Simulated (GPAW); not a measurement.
# A Zr chain with one N atom in line: transmission at several levels

How well does a Zr chain with one N atom in line conduct at low bias, and how far do basis and functional move the answer?

Program: GPAW 26.7.0. Level of theory: GPAW LCAO, PAW setups; Landauer transmission from Green's functions with principal layers (ASE), zero bias. Results are calculated unless marked as measured.

## 1. The structure

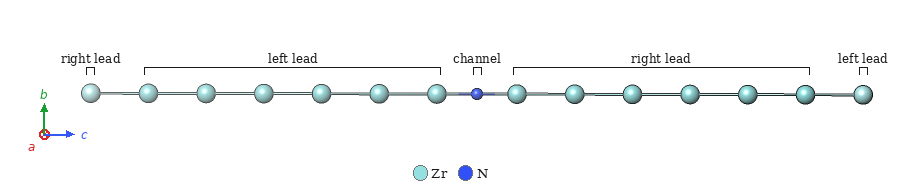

The cell as given, from the side, with the c axis across the page (zirconium light teal, nitrogen blue). Some periodic images of atoms are drawn too.

The cell holds 13 atoms: 12 Zr and 1 N. Its edges and angles: a = 9.000 Å, b = 9.000 Å, c = 32.212 Å, α = 90.0°, β = 90.0°, γ = 90.0°. Regions: left lead, 6 atoms (6 Zr); channel, 1 atom (1 N); right lead, 6 atoms (6 Zr). Vacuum lies along a and b. The structure is stacked along c, and the current runs across the ab planes.

As a file:

```cif
data_structure
_symmetry_space_group_name_H-M 'P 1'
_symmetry_Int_Tables_number 1
_cell_length_a 9.0000
_cell_length_b 9.0000
_cell_length_c 32.2122
_cell_angle_alpha 90.000
_cell_angle_beta 90.000
_cell_angle_gamma 90.000
_cell_volume 2609.19
loop_
_atom_site_label
_atom_site_type_symbol
_atom_site_fract_x
_atom_site_fract_y
_atom_site_fract_z
_atom_site_occupancy
Zr1 Zr 0.50000 0.50000 0.04036 1
Zr2 Zr 0.50000 0.50000 0.12107 1
Zr3 Zr 0.50000 0.50000 0.20179 1
Zr4 Zr 0.50000 0.50000 0.28250 1
Zr5 Zr 0.50000 0.50000 0.36322 1
Zr6 Zr 0.50000 0.50000 0.44393 1
N7 N 0.50000 0.50000 0.50000 1
Zr8 Zr 0.50000 0.50000 0.55607 1
Zr9 Zr 0.50000 0.50000 0.63678 1
Zr10 Zr 0.50000 0.50000 0.71750 1
Zr11 Zr 0.50000 0.50000 0.79821 1
Zr12 Zr 0.50000 0.50000 0.87893 1
Zr13 Zr 0.50000 0.50000 0.95964 1
```

## 2. GPAW, dzp

Localised orbitals split the wire into layers that couple to their neighbours alone, which is what the Green's function method needs; double zeta with polarisation is the usual level for numbers.

run.py reads:

```python
import json
import numpy as np
from ase import Atoms
from ase.transport.calculators import TransportCalculator
from gpaw import GPAW, FermiDirac
from gpaw.lcao.tools import get_lcao_hamiltonian
from scipy.linalg import eigh

# The junction with lead layers at both ends, along the third cell vector
device = Atoms(
    ['Zr', 'Zr', 'Zr', 'Zr', 'Zr', 'Zr', 'N', 'Zr', 'Zr', 'Zr', 'Zr', 'Zr', 'Zr'],
    positions=[
        [4.50000, 4.50000, 1.30000],
        [4.50000, 4.50000, 3.90000],
        [4.50000, 4.50000, 6.50000],
        [4.50000, 4.50000, 9.10000],
        [4.50000, 4.50000, 11.70000],
        [4.50000, 4.50000, 14.30000],
        [4.50000, 4.50000, 16.10610],
        [4.50000, 4.50000, 17.91220],
        [4.50000, 4.50000, 20.51220],
        [4.50000, 4.50000, 23.11220],
        [4.50000, 4.50000, 25.71220],
        [4.50000, 4.50000, 28.31220],
        [4.50000, 4.50000, 30.91220]],
    cell=[[9.0, 0.0, 0.0], [0.0, 9.0, 0.0], [0.0, 0.0, 32.2122]],
    pbc=True)

# One principal layer of the lead: the first 4 atoms of the device
lead = Atoms(
    ['Zr', 'Zr', 'Zr', 'Zr'],
    positions=[
        [4.50000, 4.50000, 1.30000],
        [4.50000, 4.50000, 3.90000],
        [4.50000, 4.50000, 6.50000],
        [4.50000, 4.50000, 9.10000]],
    cell=[[9.0, 0.0, 0.0], [0.0, 9.0, 0.0], [0.0, 0.0, 10.4]],
    pbc=True)

settings = dict(mode='lcao', basis='dzp', xc='PBE', h=0.18,
                occupations=FermiDirac(0.1), maxiter=250,
                mixer=dict(beta=0.1, nmaxold=8, weight=100.0),
                convergence=dict(density=0.0001))
energies = np.arange(-3, 3 + 1e-9, 0.075)
eta = 0.0001
n1, n2 = 1, 1
# k and -k transmit alike, so half of the mesh across the current serves
mesh = [(i, j) for i in range(n1) for j in range(n2) if (i, j) <= (-i % n1, -j % n2)]
weights = np.array([1 if (i, j) == (-i % n1, -j % n2) else 2 for i, j in mesh]) / (n1 * n2)

# [... helper functions left out ...]
fermi_lead = ground_state(lead, (1, 1, 11), 'lead.txt')
fermi_device = ground_state(device, (1, 1, 3), 'device.txt')
# [... loop over the mesh left out, but for ...]
        # Shift the lead onto the potential of the device's first layer
        shift = ((H[:, 0, 0] - H0[:, 0, 0]) / S0[0, 0]).real.mean()
# [...]
kT = 8.617333e-5 * 300
bias = [0.1, 0.2, 0.5, 1.0, 1.5, 2.0]
# [... integrals and printing left out ...]
```

Started as:

```bash
$ OMP_NUM_THREADS=1 OPENBLAS_NUM_THREADS=1 python run.py
```

The program printed:

```text
basis functions: device 361, principal layer 116
Fermi level: lead -1.7895 eV, device -1.8390 eV; lead shifted by 0.0149 eV
largest coupling past the next layer 1.05e-05 eV, largest misfit of the first layer 0.083 eV
  E-E_F (eV)   T (one spin)  [channel counts left out]
    -3.000    4.2152e-09
    -2.925    4.1630e-09
    -2.850    4.1142e-09
    -2.775    4.0738e-09
    -2.700    4.0557e-09
    -2.625    4.1544e-09
    -2.550    2.4373e-08
    -2.475    2.6479e-02
    -2.400    4.3667e-02
    -2.325    5.6179e-02
    -2.250    6.7330e-02
    -2.175    7.8160e-02
    -2.100    8.8830e-02
    -2.025    9.9013e-02
    -1.950    1.0804e-01
    -1.875    1.1501e-01
[...]
2.475    5.4813e-01
     2.550    5.6750e-01
     2.625    5.8680e-01
     2.700    6.0650e-01
     2.775    6.2695e-01
     2.850    6.4851e-01
     2.925    6.7148e-01
     3.000    6.9613e-01
conductance at 300 K: 2.2228 G0 a cell; thermopower -7.954 uV/K
current from the zero-bias T(E) at 0.1 V: 17.346 uA
current from the zero-bias T(E) at 0.2 V: 35.249 uA
current from the zero-bias T(E) at 0.5 V: 91.424 uA
current from the zero-bias T(E) at 1.0 V: 180.05 uA
current from the zero-bias T(E) at 1.5 V: 262.81 uA
current from the zero-bias T(E) at 2.0 V: 335.21 uA
```

Wall time 2.9 min (1 thread of Arm Neoverse V2, shared host); peak memory 1.9 GiB.

This step gave:

| Quantity | Value |
| --- | --- |
| conductance | 2.223 G₀ |
| largest coupling past the next principal layer | 1.05e-5 eV |
| largest misfit of the first principal layer | 0.08278 eV |
| shift that aligns the lead | 0.01494 eV |
| basis functions of the junction | 361 |
| basis functions of a principal layer | 116 |
| transmission at the Fermi level (one spin) | 2.144 |

One spin. The transmission, zone mean by energy, zero at the Fermi level:

| energy (eV) | transmission, zone mean |
| --- | --- |
| -3.000 | 4.2e-9 |
| -2.475 | 0.0265 |
| -2.025 | 0.0990 |
| -1.500 | 0.412 |
| -0.975 | 1.40 |
| -0.525 | 1.88 |
| 0.000 | 2.14 |
| 0.225 | 2.86 |
| 0.525 | 2.52 |
| 0.975 | 1.99 |
| 1.500 | 1.05 |
| 2.025 | 1.00 |
| 2.475 | 0.548 |
| 3.000 | 0.696 |

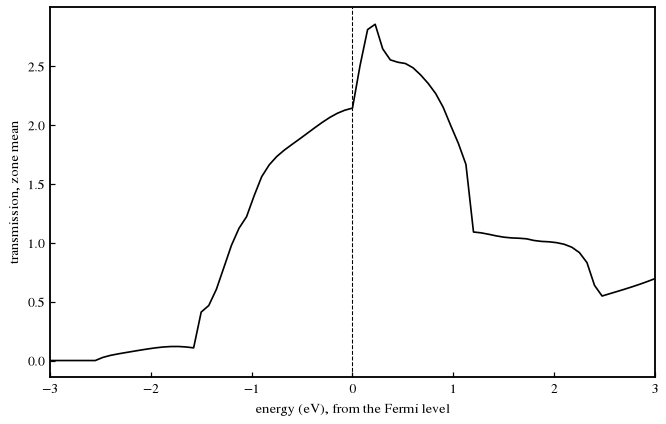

Transmission, zone mean against energy.

Not self-consistent under bias; the bias window is split evenly. Table of current through one cell, from the zero-bias transmission by bias:

| bias (V) | current through one cell, from the zero-bias transmission (μA) |
| --- | --- |
| 0.100 | 17.3 |
| 0.200 | 35.2 |
| 0.500 | 91.4 |
| 1.000 | 180 |
| 1.500 | 263 |
| 2.000 | 335 |

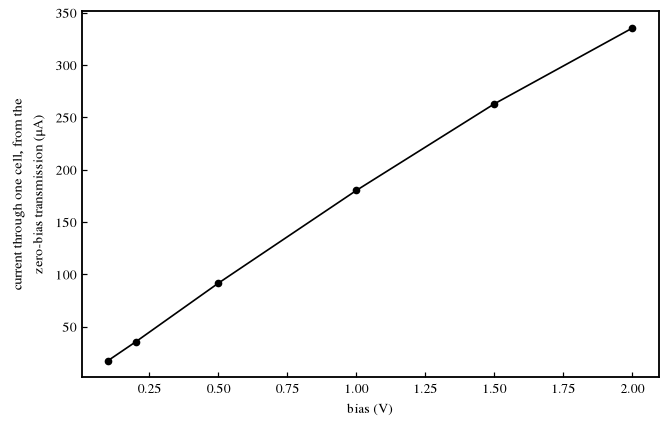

Current through one cell, from the zero-bias transmission against bias.

Table of transmission of the three most open eigenchannels by energy, zero at the Fermi level:

| energy (eV) | channel 1 | channel 2 | channel 3 |
| --- | --- | --- | --- |
| -2.7750 | 4.0e-9 | 2.6e-11 | 9.3e-12 |
| -2.4750 | 0.0265 | 3.9e-9 | 2.5e-11 |
| -2.2500 | 0.0673 | 3.4e-9 | 2.5e-11 |
| -2.0250 | 0.0990 | 3.1e-9 | 2.5e-11 |
| -1.7250 | 0.119 | 2.6e-9 | 2.4e-11 |
| -1.5000 | 0.157 | 0.157 | 0.0971 |
| -1.2750 | 0.361 | 0.361 | 0.0689 |
| -0.9750 | 0.567 | 0.567 | 0.232 |
| -0.7500 | 0.588 | 0.542 | 0.542 |
| -0.5250 | 0.711 | 0.551 | 0.551 |
| -0.2250 | 0.765 | 0.614 | 0.614 |
| 0.0000 | 0.796 | 0.639 | 0.639 |
| 0.2250 | 0.826 | 0.627 | 0.627 |
| 0.5250 | 0.855 | 0.605 | 0.605 |
| 0.7500 | 0.870 | 0.589 | 0.589 |
| 0.9750 | 0.887 | 0.447 | 0.447 |
| 1.2750 | 0.913 | 0.0720 | 0.0500 |
| 1.5000 | 0.932 | 0.0696 | 0.0232 |
| 1.7250 | 0.947 | 0.0646 | 0.0113 |
| 2.0250 | 0.947 | 0.0542 | 1.8e-10 |
| 2.2500 | 0.880 | 0.0372 | 8.7e-11 |
| 2.4750 | 0.548 | 9.0e-11 | 9.0e-11 |
| 2.7750 | 0.627 | 2.0e-11 | 1.1e-11 |
| 3.0000 | 0.696 | 4.1e-11 | 2.2e-11 |

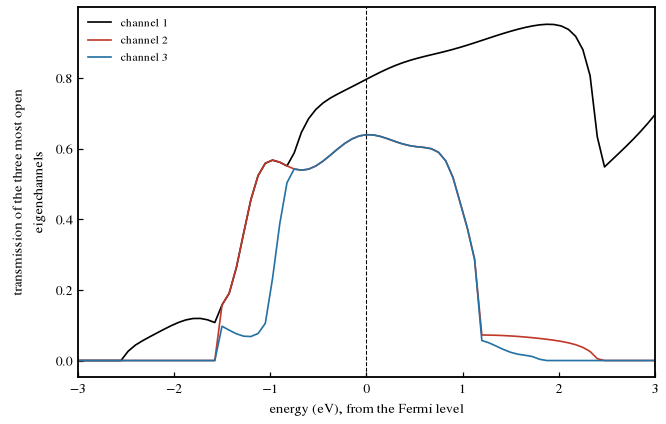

Transmission of the three most open eigenchannels against energy.

Couplings past the next layer reach 1.1e-5 eV, small enough to drop; the matrix elements of the cell's first layer differ from the bulk lead's by up to 0.083 eV. That layer keeps its own values in the calculation, and only beyond it is the lead taken as perfect. The Fermi levels of lead and junction count from different zeros of potential, one for each periodic cell; with both set to zero, the small remaining shift is what aligns them. By hand: G = 2.223 × 77.48 μS = 172 μS, a resistance of 5.81 kΩ; at 0.1 V a linear junction would pass 17.2 μA, and the integral over the bias window gives 17.3 μA.

## 3. GPAW, szp: basis = "szp(dzp)"

The second zeta is dropped, the polarisation orbitals stay.

run.py: that of step 2 with these lines changed.

```diff
@@ -39,3 +39,3 @@
 
-settings = dict(mode='lcao', basis='dzp', xc='PBE', h=0.18,
+settings = dict(mode='lcao', basis='szp(dzp)', xc='PBE', h=0.18,
                 occupations=FermiDirac(0.1), maxiter=250,
```

The program printed:

```text
basis functions: device 201, principal layer 64
Fermi level: lead -1.7148 eV, device -1.7748 eV; lead shifted by 0.0159 eV
largest coupling past the next layer 1.05e-05 eV, largest misfit of the first layer 0.078 eV
  E-E_F (eV)   T (one spin)  [channel counts left out]
    -3.000    2.4269e-08
    -2.925    2.4255e-08
    -2.850    2.4246e-08
    -2.775    2.4253e-08
    -2.700    2.4299e-08
    -2.625    2.4502e-08
    -2.550    5.1919e-08
    -2.475    2.7078e-02
    -2.400    4.2364e-02
    -2.325    5.3034e-02
    -2.250    6.2577e-02
    -2.175    7.1973e-02
    -2.100    8.1349e-02
    -2.025    9.0380e-02
    -1.950    9.8416e-02
    -1.875    1.0459e-01
[...]
2.475    5.0262e-01
     2.550    5.2684e-01
     2.625    5.5021e-01
     2.700    5.7359e-01
     2.775    5.9758e-01
     2.850    6.2261e-01
     2.925    6.4908e-01
     3.000    6.7732e-01
conductance at 300 K: 2.3464 G0 a cell; thermopower -11.74 uV/K
current from the zero-bias T(E) at 0.1 V: 18.369 uA
current from the zero-bias T(E) at 0.2 V: 37.453 uA
current from the zero-bias T(E) at 0.5 V: 96.182 uA
current from the zero-bias T(E) at 1.0 V: 187.2 uA
current from the zero-bias T(E) at 1.5 V: 272.01 uA
current from the zero-bias T(E) at 2.0 V: 347.22 uA
```

Run time: 2 min. Hardware: 1 thread; peak memory 1.8 GiB.

Numbers from this step:

| Item | Value |
| --- | --- |
| conductance | 2.346 G₀ |
| largest misfit of the first principal layer | 0.07773 eV |
| shift that aligns the lead | 0.01591 eV |
| basis functions of the junction | 201 |
| basis functions of a principal layer | 64 |
| transmission at the Fermi level (one spin) | 2.213 |

One spin. Transmission, zone mean against energy, zero at the Fermi level:

| energy (eV) | transmission, zone mean |
| --- | --- |
| -3.000 | 2.4e-8 |
| -2.475 | 0.0271 |
| -2.025 | 0.0904 |
| -1.500 | 0.417 |
| -0.975 | 1.41 |
| -0.525 | 1.94 |
| 0.000 | 2.21 |
| 0.225 | 2.98 |
| 0.525 | 2.56 |
| 0.975 | 2.12 |
| 1.500 | 1.02 |
| 2.025 | 0.982 |
| 2.475 | 0.503 |
| 3.000 | 0.677 |

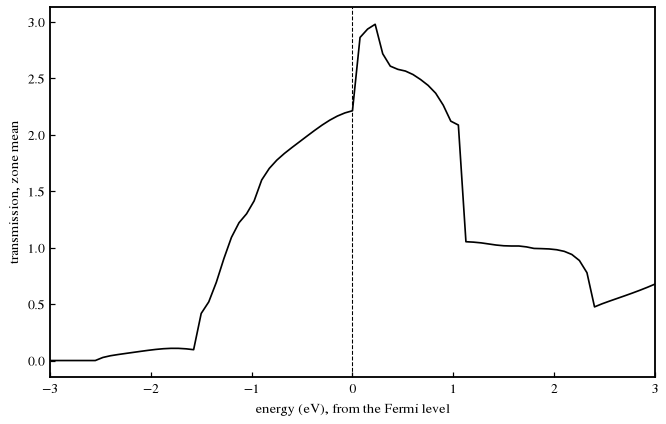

Transmission, zone mean against energy.

Not self-consistent under bias; the bias window is split evenly. Table of current through one cell, from the zero-bias transmission by bias:

| bias (V) | current through one cell, from the zero-bias transmission (μA) |
| --- | --- |
| 0.100 | 18.4 |
| 0.200 | 37.5 |
| 0.500 | 96.2 |
| 1.000 | 187 |
| 1.500 | 272 |
| 2.000 | 347 |

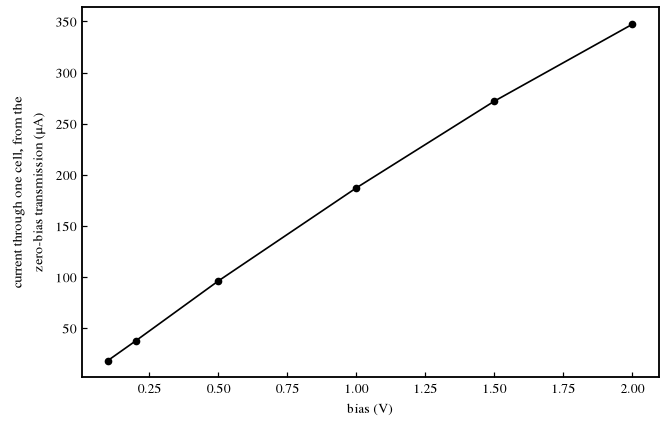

Current through one cell, from the zero-bias transmission, plotted against bias.

The transmission of the three most open eigenchannels by energy, zero at the Fermi level:

| energy (eV) | channel 1 | channel 2 | channel 3 |
| --- | --- | --- | --- |
| -3.000 | 2.4e-8 | 0 | 0 |
| -2.475 | 0.0271 | 2.2e-8 | 0 |
| -2.025 | 0.0904 | 2.2e-8 | 0 |
| -1.500 | 0.165 | 0.165 | 0.0860 |
| -0.975 | 0.610 | 0.610 | 0.184 |
| -0.525 | 0.693 | 0.598 | 0.598 |
| 0.000 | 0.796 | 0.685 | 0.685 |
| 0.525 | 0.858 | 0.668 | 0.668 |
| 0.975 | 0.894 | 0.532 | 0.532 |
| 1.500 | 0.940 | 0.0373 | 0.0194 |
| 2.025 | 0.954 | 0.0280 | 1.6e-8 |
| 2.475 | 0.503 | 1.1e-8 | 2.1e-10 |
| 3.000 | 0.677 | 9.0e-9 | 0 |

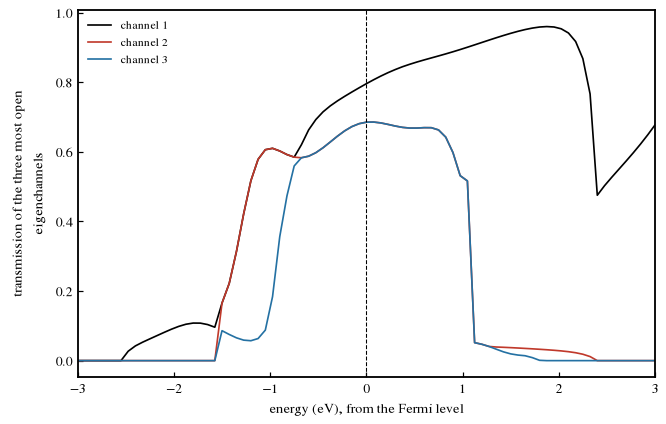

Transmission of the three most open eigenchannels against energy.

The conductance, 2.35 G₀, lies 5.6 % above that of the dzp run.

## 4. GPAW, sz: basis = "sz(dzp)"

One function for each valence shell of the setup, as for a first survey of a large system.

run.py: that of step 3 with these lines changed.

```diff
@@ -39,3 +39,3 @@
 
-settings = dict(mode='lcao', basis='szp(dzp)', xc='PBE', h=0.18,
+settings = dict(mode='lcao', basis='sz(dzp)', xc='PBE', h=0.18,
                 occupations=FermiDirac(0.1), maxiter=250,
```

The program printed:

```text
basis functions: device 160, principal layer 52
Fermi level: lead -1.5756 eV, device -1.6628 eV; lead shifted by 0.0144 eV
largest coupling past the next layer 1.05e-05 eV, largest misfit of the first layer 0.088 eV
  E-E_F (eV)   T (one spin)  [channel counts left out]
    -3.000    1.8095e-11
    -2.925    1.6967e-11
    -2.850    1.5392e-11
[...]
2.925    6.3941e-01
     3.000    6.6864e-01
conductance at 300 K: 2.4651 G0 a cell; thermopower -19.72 uV/K
current from the zero-bias T(E) at 0.1 V: 19.431 uA
current from the zero-bias T(E) at 0.2 V: 39.869 uA
current from the zero-bias T(E) at 0.5 V: 99.608 uA
current from the zero-bias T(E) at 1.0 V: 189.53 uA
current from the zero-bias T(E) at 1.5 V: 273.19 uA
current from the zero-bias T(E) at 2.0 V: 346.31 uA
```

Run time: 93 s. Hardware: 1 thread; peak memory 1.7 GiB.

Numbers from this step:

```
conductance                                 : 2.465 G₀
largest misfit of the first principal layer : 0.08812 eV
shift that aligns the lead                  : 0.01443 eV
basis functions of the junction             : 160
basis functions of a principal layer        : 52
transmission at the Fermi level (one spin)  : 2.210
```

The conductance, 2.47 G₀, lies 11 % above that of the dzp run.

## 5. revPBE in the dzp basis: xc = "revPBE"

Back in the dzp basis, the functional changes from PBE to revPBE, to set the spread between functionals beside that between bases.

run.py: that of step 4 with these lines changed.

```diff
@@ -39,3 +39,3 @@
 
-settings = dict(mode='lcao', basis='sz(dzp)', xc='PBE', h=0.18,
+settings = dict(mode='lcao', basis='dzp', xc='revPBE', h=0.18,
                 occupations=FermiDirac(0.1), maxiter=250,
```

The program printed:

```text
basis functions: device 361, principal layer 116
Fermi level: lead -1.7121 eV, device -1.7597 eV; lead shifted by 0.0144 eV
largest coupling past the next layer 1.14e-05 eV, largest misfit of the first layer 0.081 eV
  E-E_F (eV)   T (one spin)  [channel counts left out]
    -3.000    4.6729e-09
    -2.925    4.6111e-09
    -2.850    4.5529e-09
[...]
2.925    6.7815e-01
     3.000    7.0397e-01
conductance at 300 K: 2.1943 G0 a cell; thermopower -8.742 uV/K
current from the zero-bias T(E) at 0.1 V: 17.136 uA
current from the zero-bias T(E) at 0.2 V: 34.858 uA
current from the zero-bias T(E) at 0.5 V: 90.48 uA
current from the zero-bias T(E) at 1.0 V: 178.35 uA
current from the zero-bias T(E) at 1.5 V: 260.25 uA
current from the zero-bias T(E) at 2.0 V: 331.1 uA
```

Elapsed: 2.7 min, on 1 thread; peak memory 1.9 GiB.

Numbers from this step:

| Property | Result |
| --- | --- |
| conductance | 2.194 G₀ |
| largest coupling past the next principal layer | 1.14e-5 eV |
| largest misfit of the first principal layer | 0.08109 eV |
| shift that aligns the lead | 0.01444 eV |
| basis functions of the junction | 361 |
| basis functions of a principal layer | 116 |
| transmission at the Fermi level (one spin) | 2.107 |

One spin. The transmission, zone mean by energy, zero at the Fermi level:

| energy (eV) | transmission, zone mean |
| --- | --- |
| -3.000 | 4.7e-9 |
| -2.475 | 0.0266 |
| -2.025 | 0.101 |
| -1.500 | 0.430 |
| -0.975 | 1.32 |
| -0.525 | 1.86 |
| 0.000 | 2.11 |
| 0.225 | 2.85 |
| 0.525 | 2.51 |
| 0.975 | 1.97 |
| 1.500 | 1.04 |
| 2.025 | 1.01 |
| 2.475 | 0.543 |
| 3.000 | 0.704 |

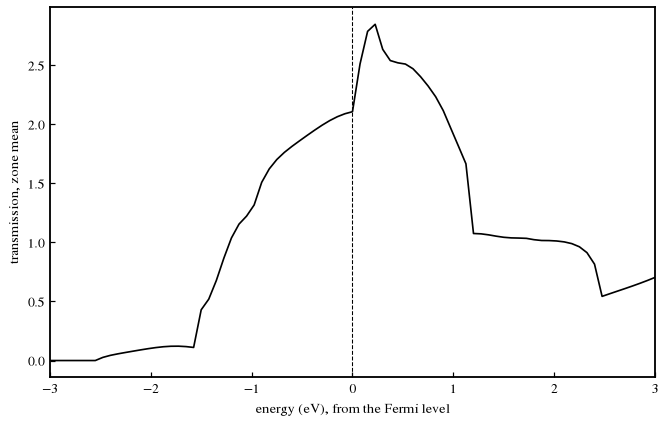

Transmission, zone mean against energy.

The conductance, 2.19 G₀, lies 1.3 % below that of the dzp run.

## 6. The ladder

Times are for 1 thread of Arm Neoverse V2, shared host. The series side by side:

| no. | run | conductance (G₀) | time | memory (GiB) |
| --- | --- | --- | --- | --- |
| 1 | dzp | 2.223 | 2.9 min | 1.9 |
| 2 | szp | 2.346 | 2 min | 1.8 |
| 3 | sz | 2.465 | 93 s | 1.7 |
| 4 | dzp revPBE | 2.194 | 2.7 min | 1.9 |

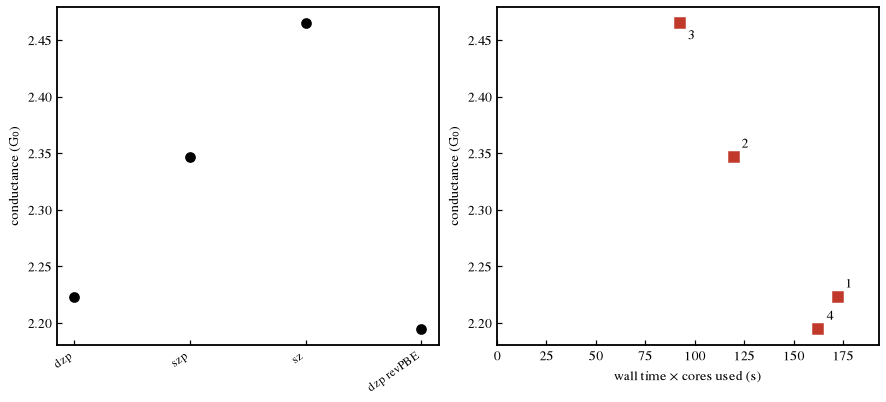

The series as plots; the last panel sets the first result against cost, with the runs numbered as in the table.

(Part 1 of 2 ends here.)

[Logs are printed without paths, hosts, clocks, repeated set-up lines and the standing remarks that a program may print on its own settings, such as how far it seeks lower states.]

[Hosts, paths, dates, database ids (printed as entryN), source tags and the programs' standing remarks are cut or masked in the printed files.]
